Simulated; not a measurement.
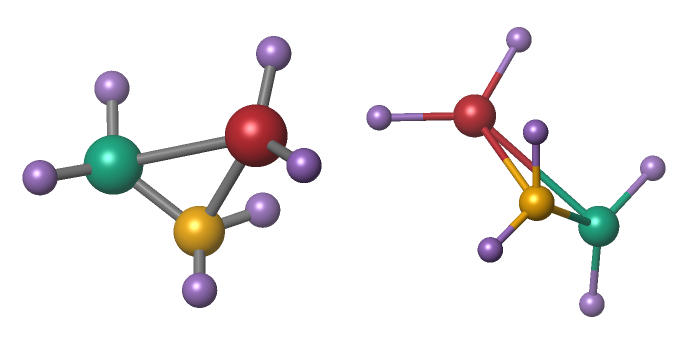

Two views of one molecule. Colours: aluminium red, boron orange, silicon teal, hydrogen purple.

Computed geometry: PBE0-D4/def2-TZVP optimisation. No frequency run is at hand to confirm it as a minimum.

Description:

The molecule is AlBH6Si. The point group is C1.

More results for the same structure follow; atom numbers are the same in all pictures, views and colours differ.

### Dipole moment

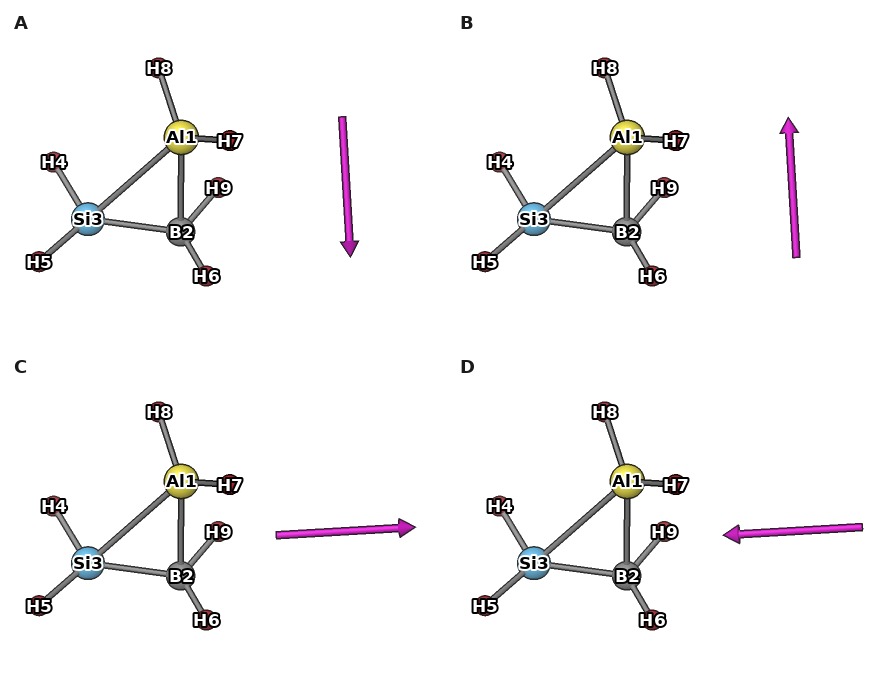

The same molecule four times, each with an arrow. No frequency run is at hand to confirm it as a minimum. Method: RKS PBE0-D4/def2-TZVP.

> Which arrow points along the dipole moment, from the negative to the positive end?

D. The dipole moment is 1.03 D; it points from the side of H7 to the side of H5 (the outermost atoms at the two ends).

### Electronic properties

No frequency run is at hand to confirm it as a minimum. Properties computed with RKS PBE0-D4/def2-TZVPP.

Computed properties:

- HOMO energy (Kohn–Sham orbital): −6.98 eV
- LUMO energy (Kohn–Sham orbital): −2.15 eV
- HOMO–LUMO gap: 4.82 eV
- dispersion correction: −14.1 kJ/mol

### Charges

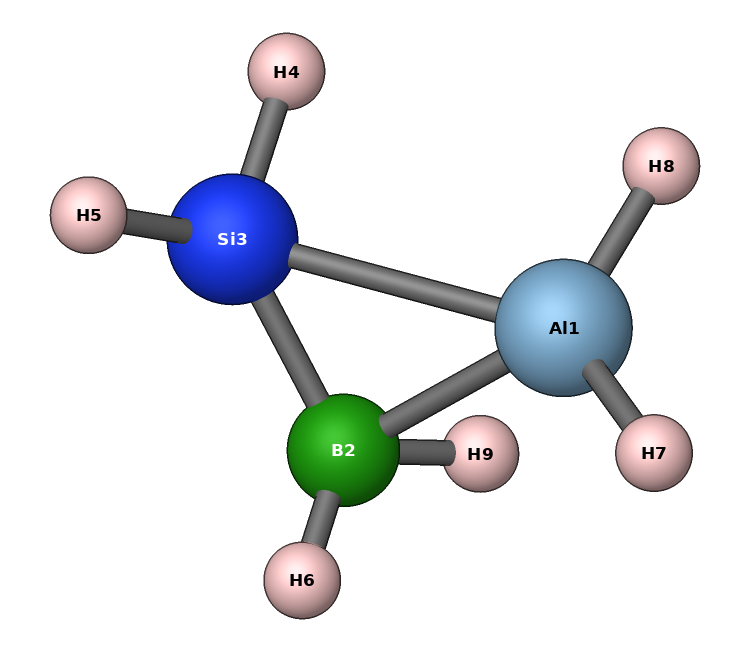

The questions are on Mulliken charges. No frequency run is at hand to confirm it as a minimum. Level of theory: RKS PBE0-D4/def2-TZVP.

> Which atom carries the highest charge (most positive or least negative)?

Al1 (0.24 e).

> And the lowest?

B2 (−0.16 e).

Give the Mulliken charges atom by atom.

```csv
atom,value (e)
Al1,0.24
B2,−0.16
Si3,−0.03
H4,0.02
H5,0.01
H6,0.04
H7,−0.09
H8,−0.10
H9,0.06
```

Mulliken values depend strongly on the basis set and can even reverse the polarity of a bond.

Wall times with 9 atoms in the input: PBE0-D4/def2-TZVPP, 2.9 s; PBE0-D4/def2-TZVP, 15 s. They ran on 2 threads of Arm Neoverse V1. Launch command: `dft run in.yaml --threads 2 --pin off --events-out ev --progress --plain --max-ram 4352MiB`. Each time covers all that its run computed. The hosts were shared, and the program was a development build.
